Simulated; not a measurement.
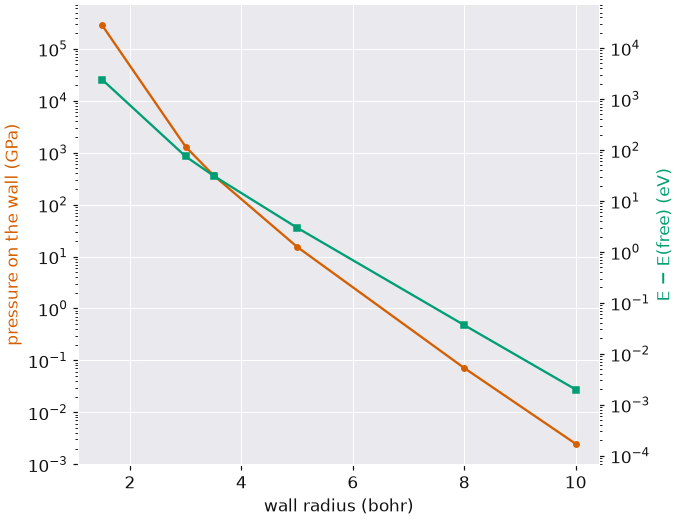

System: the neutral meitnerium atom, configuration [Rn] 5f14 6d7 7s2 (high spin). It is put inside a hard spherical wall of varying radius. Theory: scalar-relativistic Kohn-Sham, LDA (Slater exchange, Perdew-Wang correlation), spin-polarised, spherical densities, finite nucleus (computed with the in-house radial solver). The plot shows the pressure on the wall (left axis) and the energy above the free species (right axis).

Question: Read the pressure and the energy cost of confinement.

Answer: The pressure grows from 0.0025 GPa at 10 bohr through 15 GPa at 5 bohr to 280000 GPa at 1.5 bohr, and the energy above the free species from 0.00199 eV through 2.98 eV to 2417 eV. The pressure is −dE/dV with V = 4πR³/3.

Cost: 10 timed runs behind this took 0.41 to 0.51 s of wall time each (median 0.47 s), on one thread (processor not recorded).
